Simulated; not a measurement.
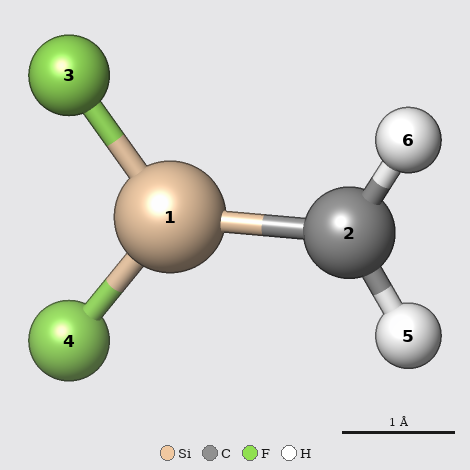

Computed geometry: PBE0-D4/def2-TZVP optimisation.

Describe the coordination of atom 1.

Answer. Si1 has 3 neighbours (C2 at 1.67, F3 at 1.57, F4 at 1.57 Å); the arrangement is trigonal planar.

How are the neighbours of atom 2 arranged?

Answer. C2 has 3 neighbours (Si1 at 1.67, H5 at 1.08, H6 at 1.08 Å); the arrangement is trigonal planar.

The PBE0-D4/def2-TZVP relaxation behind this (6 atoms in its input) took 7 s of wall time on 4 threads of Arm Neoverse V2. The host was shared with other jobs. The program was a development build.
